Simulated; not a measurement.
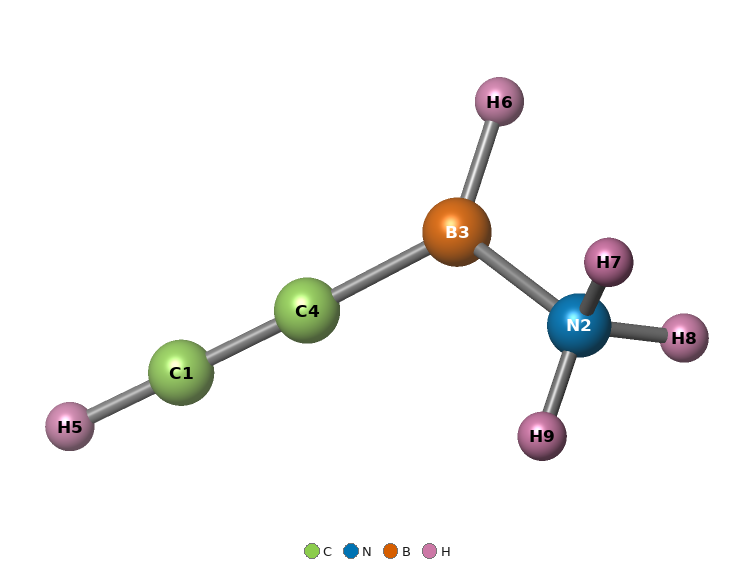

Atoms carry their numbers in the input. State: charge +1, singlet. The geometry was computed by an optimisation with PBE-D4/def2-SVP. No frequency run is at hand to confirm it as a minimum.

### How are the neighbours of atom 1 arranged?

C1 has 2 neighbours (C4 at 1.23, H5 at 1.09 Å); the arrangement is linear.

### How are the neighbours of atom 2 arranged?

N2 has 4 neighbours (B3 at 1.57, H7 at 1.04, H8 at 1.04, H9 at 1.04 Å); the arrangement is tetrahedral.

### What is the geometry at C4?

C4 has 2 neighbours (C1 at 1.23, B3 at 1.48 Å); the arrangement is linear.

### What is the geometry at B3?

B3 has 3 neighbours (N2 at 1.57, C4 at 1.48, H6 at 1.21 Å); the arrangement is trigonal planar.

Cost: a run of the calculation behind this (9 atoms in its input) took 17 s of wall time on 2 threads of Intel Xeon Platinum 8175M. The host was shared, so the time is rough. The program was a development build.
